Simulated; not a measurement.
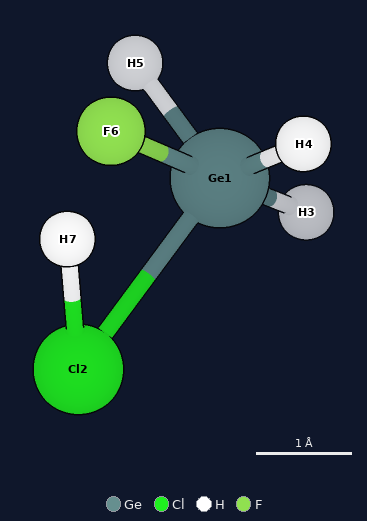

Fig. 1: The input geometry (ball-and-stick view, seen at a tilt; atoms are numbered from 1 in the order of the input). Sticks mark near contacts. Bond lengths as drawn: Cl–Ge 2.57 Å, Cl–H 1.62 Å, F–Ge 1.98 Å and Ge–H 1.55 Å.

Geometry relaxation, with input and output: GeH₄ClF

- system: GeH₄ClF
- method: RKS PBE0/def2-SVP

The input holds or restrains some coordinates. It belongs to a series of runs on one base structure; here: pulled along the bonds that form and break, towards end B. Figures and captions count atoms from 1; the log counts them from 0 in places.

Log:
```
The last accepted step is kept in [file] (removed where the run ends without a failure and the disk answers)
Engine: dft, aarch64-unknown-linux-gnu
Functional definition: PBE0
  parameter a = 0.25
  parameter kappa = 0.804
  parameter beta = 0.06672455060314922
  exchange = (1 - a)*pbe_x(kappa = kappa, mu = beta*pi^2/3) + a*exact_x
  correlation = pbe_c(beta = beta)
875 factors; integrals over basis functions are off by at most 3.6e-4 eV
mean field evaluation 1: about -71792.8231 eV, gradient 3.2e1 eV
mean field evaluation 2: about -71790.0474 eV, gradient 5.4e1 eV
mean field evaluation 4: about -71794.4686 eV, gradient 1.8e0 eV
mean field evaluation 8: about -71794.4865 eV, gradient 3.9e-2 eV
mean field evaluation 16: about -71794.4865 eV, gradient 3.1e-5 eV
mean field -71794.48654553 eV, -2638.3987164975 hartree, gradient 3.1e-5 eV, S^2 0.000000; 0 other end points of the search recorded, 0 dependent functions left out
the calculation of the forces begins
reference -71794.48656835 eV, -2638.3987173359 hartree; 31, 31 occupied and 53, 53 virtual orbitals, 875 factors
relax step   1: F+E_penalty+E_count = -71794.48654553 eV  Δ(F+E_penalty+E_count) = +0.000e0 eV  max|allowed force component| = 4.134e0 eV/Å  E_restraint = 25.07530052 eV  max|allowed force component, restraints' pulls added| = 2.684e1 eV/Å  Δτ_max = 0.0000 Å  (28 SCF iters, accepted)
  distance Ge 0 - F 5 = 1.9800 Å
  distance H 6 - Cl 1 = 1.6231 Å
  distance Ge 0 - Cl 1 = 2.5700 Å
  distance H 6 - F 5 = 1.2283 Å
these checks for a lower state are left out or cut short: starts, cluster_reference, orbital_swaps, neighbouring_geometries, increment
875 factors; integrals over basis functions are off by at most 4.4e-4 eV
mean field -71794.00224725 eV, -2638.3809188638 hartree, gradient 1.3e-5 eV, S^2 0.000000; 0 other end points of the search recorded, 0 dependent functions left out
[... from here on the field's lines of each further geometry are left out, up to the last ...]
relax step   2: F+E_penalty+E_count = -71794.00224725 eV  Δ(F+E_penalty+E_count) = +4.843e-1 eV  max|allowed force component| = 3.104e0 eV/Å  E_restraint = 10.61308516 eV  max|allowed force component, restraints' pulls added| = 1.969e1 eV/Å  Δτ_max = 0.1950 Å  (35 SCF iters, accepted)
relax step   3: F+E_penalty+E_count = -71793.90781607 eV  Δ(F+E_penalty+E_count) = +9.443e-2 eV  max|allowed force component| = 2.672e0 eV/Å  E_restraint = 2.75685309 eV  max|allowed force component, restraints' pulls added| = 9.169e0 eV/Å  Δτ_max = 0.1948 Å  (33 SCF iters, accepted)
relax step   4: F+E_penalty+E_count = -71794.37517331 eV  Δ(F+E_penalty+E_count) = -4.674e-1 eV  max|allowed force component| = 2.577e0 eV/Å  E_restraint = 0.24452758 eV  max|allowed force component, restraints' pulls added| = 1.680e0 eV/Å  Δτ_max = 0.1905 Å  (31 SCF iters, accepted)
relax step   5: F+E_penalty+E_count = -71795.17325339 eV  Δ(F+E_penalty+E_count) = -7.981e-1 eV  max|allowed force component| = 2.060e0 eV/Å  E_restraint = 0.10331640 eV  max|allowed force component, restraints' pulls added| = 9.836e-1 eV/Å  Δτ_max = 0.1948 Å  (29 SCF iters, accepted)
relax step   6: F+E_penalty+E_count = -71795.78590416 eV  Δ(F+E_penalty+E_count) = -6.127e-1 eV  max|allowed force component| = 1.748e0 eV/Å  E_restraint = 0.05959212 eV  max|allowed force component, restraints' pulls added| = 7.227e-1 eV/Å  Δτ_max = 0.1950 Å  (29 SCF iters, accepted)
relax step   7: F+E_penalty+E_count = -71796.17533996 eV  Δ(F+E_penalty+E_count) = -3.894e-1 eV  max|allowed force component| = 1.306e0 eV/Å  E_restraint = 0.05432897 eV  max|allowed force component, restraints' pulls added| = 5.348e-1 eV/Å  Δτ_max = 0.1948 Å  (29 SCF iters, accepted)
relax step   8: F+E_penalty+E_count = -71796.33066726 eV  Δ(F+E_penalty+E_count) = -1.553e-1 eV  max|allowed force component| = 1.256e0 eV/Å  E_restraint = 0.04531525 eV  max|allowed force component, restraints' pulls added| = 3.318e-1 eV/Å  Δτ_max = 0.1947 Å  (28 SCF iters, accepted)
the calculation of the forces begins
reference -71796.36521323 eV, -2638.4677562621 hartree; 31, 31 occupied and 53, 53 virtual orbitals, 876 factors
relax step   9: F+E_penalty+E_count = -71796.36518851 eV  Δ(F+E_penalty+E_count) = -3.452e-2 eV  max|allowed force component| = 1.221e0 eV/Å  E_restraint = 0.05188892 eV  max|allowed force component, restraints' pulls added| = 1.005e-1 eV/Å  Δτ_max = 0.1751 Å  (27 SCF iters, accepted)
  distance Ge 0 - F 5 = 1.7182 Å
  distance H 6 - Cl 1 = 1.3283 Å
  distance Ge 0 - Cl 1 = 3.4345 Å
  distance H 6 - F 5 = 2.1130 Å
876 factors; integrals over basis functions are off by at most 1.1e-3 eV
mean field evaluation 96: about -71796.3652 eV, gradient 4.4e-5 eV
```

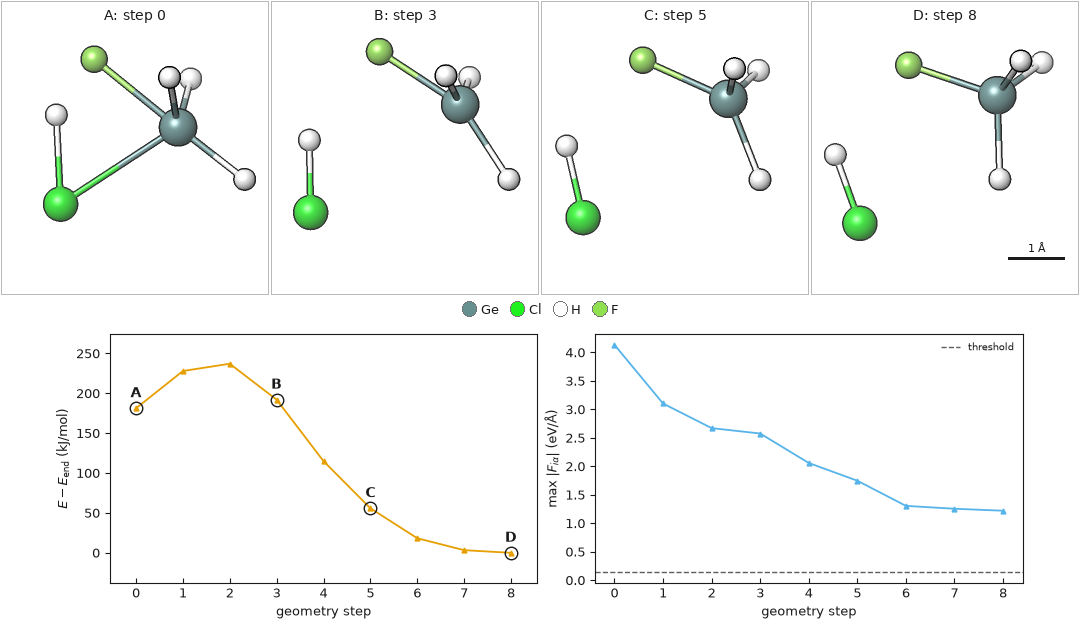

Fig. 2: Frames of the restrained relaxation (ball-and-stick view, seen at a tilt) above the curves, on which the letters mark them (the first geometry is step 0 here and step 1 in the log).

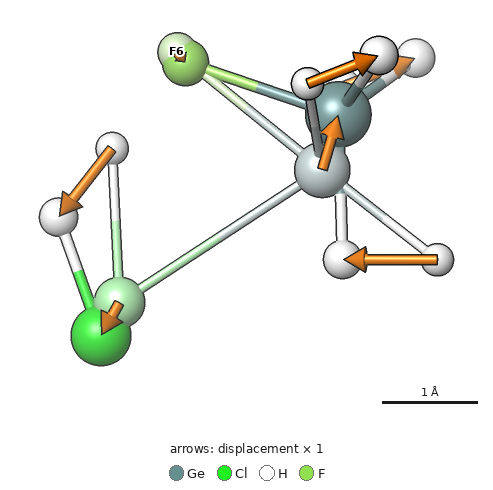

Fig. 3: Start (faint) and end (solid) with the displacements as orange arrows, at true length (ball-and-stick view, seen at a tilt). The two geometries are laid on each other by the best rigid fit. Over 8 geometry steps the energy falls by 181.3 kJ/mol. Largest force component: 4.1 eV/Å at the start, 1.2 eV/Å at the end. The largest move after the best rigid fit is that of H3, 1.01 Å. Largest moves by element: H 1.01 Å, Ge 0.61 Å, Cl 0.40 Å, F 0.14 Å. Among the contacts that change: Ge1–Cl2 2.570 → 3.435 Å, Cl2–H7 1.623 → 1.328 Å, Ge1–F6 1.980 → 1.718 Å, Ge1–H3 1.550 → 1.527 Å. Bonds break: Ge1–Cl2 (2.57 → 3.43 Å). Among the angles that change: H3–Ge1–F6 178.9° → 110.3°, H4–Ge1–F6 70.0° → 105.1°, H3–Ge1–H4 109.5° → 112.5°. (Atoms are counted from 1 in the order of the input.)

```
mean field -71796.36518851 eV, -2638.4677553534 hartree, gradient 1.6e-5 eV, S^2 0.000000; 1 other end points of the search recorded, 0 dependent functions left out
the calculation of the forces begins
reference -71796.36521323 eV, -2638.4677562621 hartree; 31, 31 occupied and 53, 53 virtual orbitals, 876 factors
Total energy: -71796.36521323 eV, -2638.4677562621 hartree
Atom 0 at    -0.389670     0.000000    -0.458922 Å, force     0.886064    -0.000000    -1.221216 eV/Å
Atom 1 at     0.168185    -0.000000     2.929987 Å, force    -1.065727    -0.000000     0.241175 eV/Å
Atom 2 at     0.911402     0.000000     0.340269 Å, force    -0.040650     0.000000    -0.054272 eV/Å
Atom 3 at    -0.553557     1.267097    -1.316630 Å, force     0.003061    -0.004746     0.043303 eV/Å
Atom 4 at    -0.553557    -1.267097    -1.316630 Å, force     0.003061     0.004746     0.043303 eV/Å
Atom 5 at    -1.741139     0.000000     0.602123 Å, force    -0.896816     0.000000     0.859939 eV/Å
Atom 6 at    -1.124165     0.000000     2.623004 Å, force     1.111007    -0.000000     0.087768 eV/Å
Dipole moment:     0.069560    -0.000000    -0.272053 e Å
```

Trajectory as extended XYZ (Å, eV, eV/Å), 9 frames, from step=1 to step=9:
```
7
Properties=species:S:1:pos:R:3:forces:R:3 step=1 energy=-71794.48655
Ge    0.0000    0.0000    0.0000   -0.4466   0.0000  -1.4501
Cl    0.0000    0.0000    2.5700   -0.2732   0.0000  -1.5064
H     1.4616    0.0000   -0.5162    0.4282   0.0000   0.8773
H    -0.7300    1.2648   -0.5162    1.0634   0.3698  -0.2092
H    -0.7300   -1.2648   -0.5162    1.0634  -0.3698  -0.2092
F    -1.8790    0.0000    0.6243   -1.2052   0.0000   4.1339
H    -1.4051    0.0000    1.7575   -0.6300   0.0000  -1.6364
7
Properties=species:S:1:pos:R:3:forces:R:3 step=2 energy=-71794.00225
Ge   -0.0720    0.0000   -0.1812   -0.1860   0.0000  -0.5682
Cl   -0.0450    0.0000    2.7391   -1.6188   0.0000  -1.8491
H     1.4646    0.0000   -0.5066   -0.0124   0.0000   0.9681
H    -0.7243    1.2871   -0.5308    0.6131   1.2785  -0.9232
H    -0.7243   -1.2871   -0.5308    0.6131  -1.2785  -0.9232
F    -1.8703    0.0000    0.5073   -0.5300   0.0000   3.1043
H    -1.3112    0.0000    1.9062    1.1209   0.0000   0.1914
7
Properties=species:S:1:pos:R:3:forces:R:3 step=3 energy=-71793.90782
Ge   -0.1409    0.0000   -0.3045    0.7125   0.0000  -0.4103
Cl   -0.0764    0.0000    2.8515   -1.3506   0.0000  -1.2746
H     1.4561    0.0000   -0.4877   -0.5288   0.0000   0.9501
H    -0.7183    1.3159   -0.5530    0.4740   1.8858  -1.3040
H    -0.7183   -1.3159   -0.5530    0.4740  -1.8858  -1.3040
F    -1.8599    0.0000    0.3691   -0.8765   0.0000   2.6716
H    -1.2248    0.0000    2.0807    1.0953   0.0000   0.6712
7
Properties=species:S:1:pos:R:3:forces:R:3 step=4 energy=-71794.37517
Ge   -0.2272    0.0000   -0.4123    1.1776   0.0000  -0.4589
Cl   -0.0703    0.0000    2.9602   -0.4919   0.0000  -0.4893
H     1.4024    0.0000   -0.4270   -0.8625   0.0000   0.8332
H    -0.6788    1.4044   -0.6494    0.5154   1.0269  -1.3253
H    -0.6788   -1.4044   -0.6494    0.5154  -1.0269  -1.3253
F    -1.8403    0.0000    0.3132   -1.1864   0.0000   2.5770
H    -1.1893    0.0000    2.2679    0.3325   0.0000   0.1885
7
Properties=species:S:1:pos:R:3:forces:R:3 step=5 energy=-71795.17325
Ge   -0.2932    0.0000   -0.4292    0.8256   0.0000  -0.8420
Cl   -0.0164    0.0000    2.9922   -1.0525   0.0000  -0.5835
H     1.3064    0.0000   -0.3052   -0.7393   0.0000   0.8604
H    -0.6177    1.4549   -0.8273    0.2879  -0.1598  -0.9357
H    -0.6177   -1.4549   -0.8273    0.2879   0.1598  -0.9357
F    -1.8316    0.0000    0.4014   -0.5634   0.0000   2.0598
H    -1.2122    0.0000    2.3987    0.9537   0.0000   0.3766
7
Properties=species:S:1:pos:R:3:forces:R:3 step=6 energy=-71795.78590
Ge   -0.3326    0.0000   -0.4414    1.1172   0.0000  -1.2847
Cl    0.0296    0.0000    2.9735   -1.1671   0.0000  -0.3099
H     1.2200    0.0000   -0.1304   -0.7227   0.0000   0.6490
H    -0.5975    1.4265   -1.0096    0.1536  -0.5176  -0.5379
H    -0.5975   -1.4265   -1.0096    0.1536   0.5176  -0.5379
F    -1.7771    0.0000    0.5000   -0.7011   0.0000   1.7484
H    -1.2274    0.0000    2.5207    1.1665   0.0000   0.2730
7
Properties=species:S:1:pos:R:3:forces:R:3 step=7 energy=-71796.17534
Ge   -0.3479    0.0000   -0.4520    0.8196   0.0000  -1.2296
Cl    0.0717    0.0000    2.9556   -1.2406   0.0000  -0.0651
H     1.1302    0.0000    0.0425   -0.5348   0.0000   0.3698
H    -0.5890    1.3582   -1.1629    0.0953  -0.3848  -0.2200
H    -0.5890   -1.3582   -1.1629    0.0953   0.3848  -0.2200
F    -1.7379    0.0000    0.5715   -0.5413   0.0000   1.1858
H    -1.2205    0.0000    2.6114    1.3065   0.0000   0.1792
7
Properties=species:S:1:pos:R:3:forces:R:3 step=8 energy=-71796.33067
Ge   -0.3718    0.0000   -0.4649    1.0429   0.0000  -1.1924
Cl    0.1149    0.0000    2.9370   -1.1629   0.0000   0.1540
H     1.0203    0.0000    0.2032   -0.3318   0.0000   0.0689
H    -0.5731    1.3006   -1.2681    0.0237  -0.1362  -0.0593
H    -0.5731   -1.3006   -1.2681    0.0237   0.1362  -0.0593
F    -1.7118    0.0000    0.6079   -0.8516   0.0000   0.9855
H    -1.1880    0.0000    2.6561    1.2558   0.0000   0.1026
7
Properties=species:S:1:pos:R:3:forces:R:3 step=9 energy=-71796.36519
Ge   -0.3897    0.0000   -0.4589    0.8861   0.0000  -1.2212
Cl    0.1682    0.0000    2.9300   -1.0657   0.0000   0.2412
H     0.9114    0.0000    0.3403   -0.0406   0.0000  -0.0543
H    -0.5536    1.2671   -1.3166    0.0031  -0.0047   0.0433
H    -0.5536   -1.2671   -1.3166    0.0031   0.0047   0.0433
F    -1.7411    0.0000    0.6021   -0.8968   0.0000   0.8599
H    -1.1242    0.0000    2.6230    1.1110   0.0000   0.0878
```

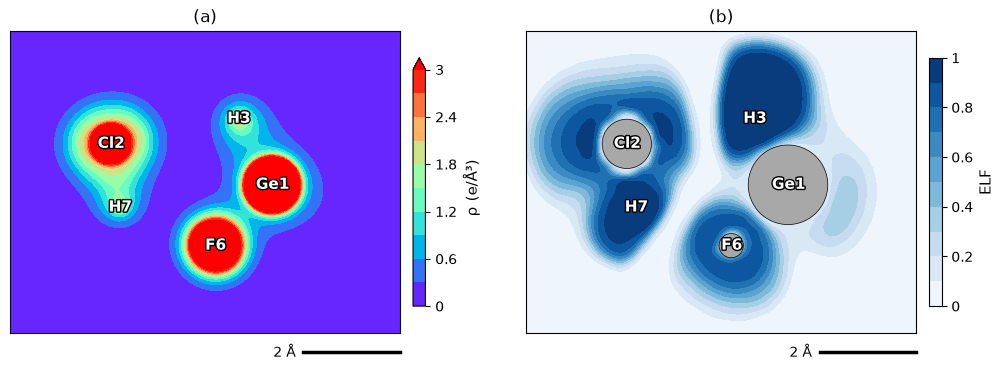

Fig. 4: (a) total electron density; (b) ELF on the plane of atoms H3, Ge1 and F6. Grey discs, where drawn, cover atomic cores. Ge–F (1.72 Å): ρ at the midpoint is about 0.95 e/Å³; the ELF peaks at about 0.80 in the valence shell of F, 0.5 Å from its nucleus, and is about 0.20 at the midpoint. Cl–H (1.33 Å): ρ is about 1.8 e/Å³ halfway, with its minimum of 1.5 e/Å³ about 1.0 Å from Cl; the ELF climbs to about 1 towards the hydrogen, as it does in any bond to H. Ge–H (1.53 Å): ρ is about 1.1 e/Å³ halfway, with its minimum of 0.94 e/Å³ about 0.9 Å from Ge; the ELF climbs to about 1 towards the hydrogen.

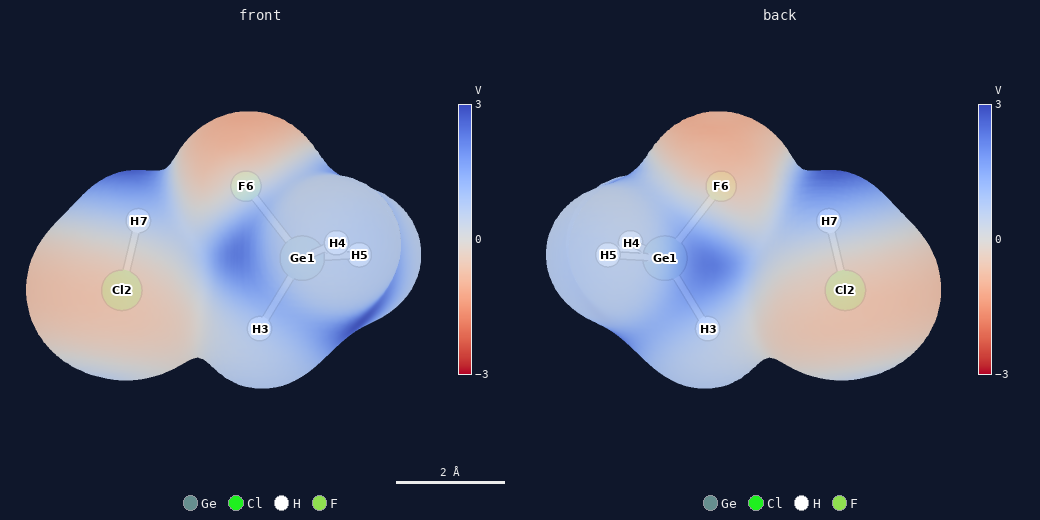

Fig. 5: The electrostatic potential painted on the density surface at 0.004 e/bohr³, seen at a tilt and from behind; red is negative and blue positive.

The run was set up as follows.

Input:
```yaml
crystal:
  periodic: [false, false, false]
  atoms:
    - { symbol: Ge, position_ang: [0.0, 0.0, 0.0] }
    - { symbol: Cl, position_ang: [0.0, 0.0, 2.57] }
    - { symbol: H, position_ang: [1.4616, 0.0, -0.5162] }
    - { symbol: H, position_ang: [-0.73, 1.2648, -0.5162] }
    - { symbol: H, position_ang: [-0.73, -1.2648, -0.5162] }
    - { symbol: F, position_ang: [-1.879, 0.0, 0.6243] }
    - { symbol: H, position_ang: [-1.4051, 0.0, 1.7575] }
basis:
  gaussian: { orbitals: def2-SVP }
hamiltonian:
  xc: pbe0
relax:
  f_tol: 0.15
  max_steps: 25
  restrain:
    - { distance: [0, 5], at: 1.68, k: 30.0 }
    - { distance: [6, 1], at: 1.37, k: 30.0 }
    - { distance: [0, 1], at: 3.42, k: 30.0 }
    - { distance: [6, 5], at: 2.12, k: 30.0 }
output:
  orbitals: {}
```

Command:
```bash
dft run input.yaml --threads 2 --pin off --max-ram 3072MiB --backend cpu --events-out ev --progress --plain --runs-dir out
```

Key numbers:

```csv
quantity,value
outcome,converged under the restraints of the input
total energy,−71796.3652 eV
mean-field energy,−71796.3652 eV
"largest force (length of the vector) at the end, held atoms and coordinates included",1.509 eV/Å
hardware,"2 threads of Arm Neoverse V1, 24 GiB of memory available, shared host"
wall time,18 s (CPU time 34 s)
peak memory,0.17 GiB
```
